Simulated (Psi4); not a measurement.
# Single-point calculation of MgSiH₄SO

- system: MgSiH₄SO, SMILES [SiH3][O][Mg][SH]
- method: B3LYP/def2-SVP, RKS (Psi4 1.11)

The geometry comes from this level: PBE0-D4/def2-TZVP.

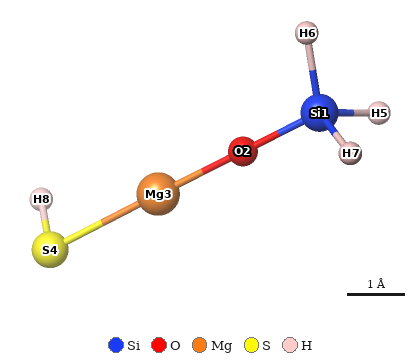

**Figure 1.** The input geometry (ball-and-stick view, seen at a tilt; atoms are numbered from 1 in the order of the input). Sticks mark near contacts.

### Input (calc.py)
```python
import psi4

psi4.set_memory(1600000000)
psi4.set_num_threads(1)
psi4.set_output_file('output.dat', False)

mol = psi4.geometry("""
0 1
Si     0.259100     1.761000    -0.527300
O      0.177300     0.230100    -0.026300
Mg     0.081500    -1.466100     0.525900
S     -0.009100    -3.627500     1.242200
H      0.050200     1.860600    -2.001600
H     -0.780700     2.603500     0.133200
H      1.589800     2.361500    -0.218400
H     -1.275900    -3.780300     0.816500
symmetry c1
""")

psi4.set_options({
    'basis': 'def2-SVP',
    'scf_type': 'df',
})

energy_value, wavefunction = psi4.energy('b3lyp', molecule=mol, return_wfn=True)
print('E =', round(energy_value, 9))
```

Command:
```bash
python calc.py
```

### Log
```
Psi4 1.11 release

   => Loading Basis Set <=

    Name: DEF2-SVP
    Role: ORBITAL
    Keyword: BASIS

         ---------------------------------------------------------
                                   SCF
                              RKS Reference
                        1 Threads,   1525 MiB Core
         ---------------------------------------------------------

  ==> Geometry <==

    Molecular point group: c1
    Full point group: C1

    Geometry (in Angstrom), charge = 0, multiplicity = 1:

       Center              X                  Y                   Z               Mass
    ------------   -----------------  -----------------  -----------------  -----------------
         SI           0.150128592980     2.676024992374    -0.872396313763    27.976926534650
         O            0.068328592980     1.145124992374    -0.371396313763    15.994914619570
         MG          -0.027471407020    -0.551075007626     0.180803686237    23.985041697000
         S           -0.118071407020    -2.712475007626     0.897103686237    31.972071174400
         H           -0.058771407020     2.775624992374    -2.346696313763     1.007825032230
         H           -0.889671407020     3.518524992374    -0.211896313763     1.007825032230
         H            1.480828592980     3.276524992374    -0.563496313763     1.007825032230
         H           -1.384871407020    -2.865275007626     0.471403686237     1.007825032230

  Running in c1 symmetry.

  Rotational constants: A =      2.21569  B =      0.03006  C =      0.02997 [cm^-1]
  Rotational constants: A =  66424.85979  B =    901.24800  C =    898.42300 [MHz]
  Nuclear repulsion =  213.628900537878735

  Charge       = 0
  Multiplicity = 1
  Electrons    = 54
  Nalpha       = 27
  Nbeta        = 27

  ==> Algorithm <==

  SCF Algorithm Type is DF.
  DIIS enabled.
  MOM disabled.
  Fractional occupation disabled.
  Guess Type is SAD.
  Energy threshold   = 1.00e-06
  Density threshold  = 1.00e-06
  Integral threshold = 1.00e-12

  ==> Primary Basis <==

  Basis Set: DEF2-SVP
    Blend: DEF2-SVP
    Number of shells: 42
    Number of basis functions: 88
    Number of Cartesian functions: 92
    Spherical Harmonics?: true
    Max angular momentum: 2

  ==> DFT Potential <==

   => LibXC <=

    Version 7.1.2

   => Composite Functional: B3LYP <=

    B3LYP Hyb-GGA Exchange-Correlation Functional

    Deriv               =              1
    GGA                 =           TRUE
    Meta                =          FALSE

    Exchange Hybrid     =           TRUE
    MP2 Hybrid          =          FALSE

   => Exchange Functionals <=

    0.0800   Slater exchange
    0.7200         Becke 88

   => Exact (HF) Exchange <=

    0.2000               HF

   => Correlation Functionals <=

    0.1900   Vosko, Wilk & Nusair (VWN5_RPA)
    0.8100   Lee, Yang & Parr

   => LibXC Density Thresholds  <==

    XC_HYB_GGA_XC_B3LYP:  1.00E-15

   => Molecular Quadrature <=

    Radial Scheme          =       TREUTLER
    Pruning Scheme         =           NONE
    Nuclear Scheme         =       TREUTLER

    Blocking Scheme        =         OCTREE
    BS radius alpha        =              1
    Pruning alpha          =              1
    Radial Points          =             75
    Spherical Points       =            302
    Total Points           =         174039
    Total Blocks           =           1406
    Max Points             =            256
    Max Functions          =             86
    Weights Tolerance      =       1.00E-15

   => Loading Basis Set <=

    Name: (DEF2-SVP AUX)
    Role: JKFIT
    Keyword: DF_BASIS_SCF

  ==> Integral Setup <==

  DFHelper Memory: AOs need 0.030 GiB; user supplied 0.816 GiB.
  SCF_SUBTYPE=INCORE selected. In-core MEM_DF algorithm will be used.
  Using in-core AOs.

  ==> MemDFJK: Density-Fitted J/K Matrices <==

    J tasked:                   Yes
    K tasked:                   Yes
    wK tasked:                   No
    Memory [MiB]:               835
    Algorithm:                 Core
    Schwarz Cutoff:           1E-12
    Mask sparsity (%):      11.5444
    Fitting Condition:        1E-10

   => Auxiliary Basis Set <=

  Basis Set: (DEF2-SVP AUX)
    Blend: DEF2-UNIVERSAL-JKFIT
    Number of shells: 159
    Number of basis functions: 517
    Number of Cartesian functions: 620
    Spherical Harmonics?: true
    Max angular momentum: 4

  Cached 100.0% of DFT collocation blocks in 0.301 [GiB].

  Minimum eigenvalue in the overlap matrix is 9.8997708517E-03.
  Reciprocal condition number of the overlap matrix is 2.1867800202E-03.
    Using symmetric orthogonalization.

  ==> Pre-Iterations <==

  SCF Guess: Superposition of Atomic Densities via on-the-fly atomic UHF (no occupation information).

   -------------------------
    Irrep   Nso     Nmo
   -------------------------
     A         88      88
   -------------------------
    Total      88      88
   -------------------------

  ==> Iterations <==

                           Total Energy        Delta E     RMS |[F,P]|

   @DF-RKS iter SAD:  -964.49308501761743   -9.64493e+02   0.00000e+00
   @DF-RKS iter   1:  -964.88775028387261   -3.94665e-01   9.99261e-03 ADIIS/DIIS
   @DF-RKS iter   2:  -963.17524123317696    1.71251e+00   2.29270e-02 ADIIS/DIIS
   @DF-RKS iter   3:  -965.20751291268493   -2.03227e+00   2.23201e-03 ADIIS/DIIS
   @DF-RKS iter   4:  -965.22349419882028   -1.59813e-02   1.46334e-03 ADIIS/DIIS
   @DF-RKS iter   5:  -965.23372660279585   -1.02324e-02   1.61814e-04 ADIIS/DIIS
   @DF-RKS iter   6:  -965.23384184122403   -1.15238e-04   5.01792e-05 DIIS
   @DF-RKS iter   7:  -965.23385234958937   -1.05084e-05   7.29653e-06 DIIS
   @DF-RKS iter   8:  -965.23385256116239   -2.11573e-07   1.50594e-06 DIIS
   @DF-RKS iter   9:  -965.23385256880101   -7.63862e-09   3.53099e-07 DIIS
  Energy and wave function converged.

  ==> Post-Iterations <==

   Electrons on quadrature grid:
      Ntotal   =   54.0000136225 ; deviation = 1.362e-05

    Orbital Energies [Eh]
    ---------------------

    Doubly Occupied:

       1A    -88.826388     2A    -66.116331     3A    -46.866612
       4A    -19.100429     5A     -7.921510     6A     -5.889969
       7A     -5.885894     8A     -5.882413     9A     -5.281035
      10A     -3.644041    11A     -3.642394    12A     -3.642394
      13A     -3.154047    14A     -1.902388    15A     -1.901533
      16A     -1.897031    17A     -0.919874    18A     -0.703005
      19A     -0.518127    20A     -0.404396    21A     -0.395768
      22A     -0.364031    23A     -0.363938    24A     -0.299843
      25A     -0.288363    26A     -0.288304    27A     -0.256870

    Virtual:

      28A     -0.062705    29A     -0.014905    30A      0.000206
      31A      0.026928    32A      0.056238    33A      0.082774
      34A      0.100589    35A      0.100713    36A      0.123599
      37A      0.134341    38A      0.147916    39A      0.166839
      40A      0.196540    41A      0.206672    42A      0.260600
      43A      0.261143    44A      0.284423    45A      0.331570
      46A      0.340440    47A      0.340911    48A      0.443857
      49A      0.456745    50A      0.494609    51A      0.495301
      52A      0.527229    53A      0.549704    54A      0.551308
      55A      0.577964    56A      0.598494    57A      0.646583
      58A      0.703470    59A      0.705010    60A      0.751305
      61A      0.828424    62A      0.842860    63A      0.917464
      64A      0.918423    65A      0.971406    66A      1.041966
      67A      1.068345    68A      1.207379    69A      1.207486
      70A      1.283202    71A      1.393160    72A      1.528804
      73A      1.535624    74A      1.548184    75A      1.558961
      76A      1.641029    77A      1.731374    78A      1.731711
      79A      1.734486    80A      2.012980    81A      2.182213
      82A      2.182443    83A      2.194572    84A      2.663931
      85A      2.664312    86A      2.755143    87A      2.755390
      88A      3.183158

    Final Occupation by Irrep:
              A
    DOCC [    27 ]
    NA   [    27 ]
    NB   [    27 ]

  @DF-RKS Final Energy:  -965.23385256880101

   => Energetics <=

    Nuclear Repulsion Energy =            213.6289005378787351
    One-Electron Energy =               -1762.8541863828668284
    Two-Electron Energy =                 643.1092728088219701
    DFT Exchange-Correlation Energy =     -59.1178395326348749
    Empirical Dispersion Energy =           0.0000000000000000
    VV10 Nonlocal Energy =                  0.0000000000000000
    Total Energy =                       -965.2338525688010122

Computation Completed

Properties will be evaluated at   0.000000,   0.000000,   0.000000 [a0]

Properties computed using the SCF density matrix

 Multipole Moments:

 ------------------------------------------------------------------------------------
     Multipole            Electronic (a.u.)      Nuclear  (a.u.)        Total (a.u.)
 ------------------------------------------------------------------------------------

 L = 1.  Multiply by 2.5417464519 to convert [e a0] to [Debye]
 Dipole X            :          0.5100460           -0.7990820           -0.2890360
 Dipole Y            :         -6.5494924            6.2705829           -0.2789095
 Dipole Z            :          2.4664760           -2.4795114           -0.0130354
 Magnitude           :                                                    0.4018734

 ------------------------------------------------------------------------------------

	total time  =          6 seconds =       0.10 minutes
```

### Standard output
```
E = -965.233852569
```

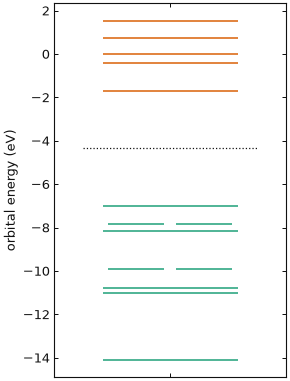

**Figure 2.** Orbital energies near the frontier; the dotted line parts filled from empty levels, and levels within 0.02 eV of each other stand side by side. Highest filled −6.99 eV, lowest empty −1.71 eV, 5.28 eV apart.

### Results in brief

| quantity | value |
| --- | --- |
| outcome | converged |
| total energy | −965.233853 hartree |
| basis functions | 88 |
| HOMO | −6.99 eV |
| LUMO | −1.71 eV |
| dipole moment | 1.02 D |
| hardware | 1 thread of Intel Xeon @ 2.50GHz (Skylake/Cascade Lake), 192 GiB of memory available, shared host |
| wall time | 8.4 s |
| peak memory | 0.55 GiB |
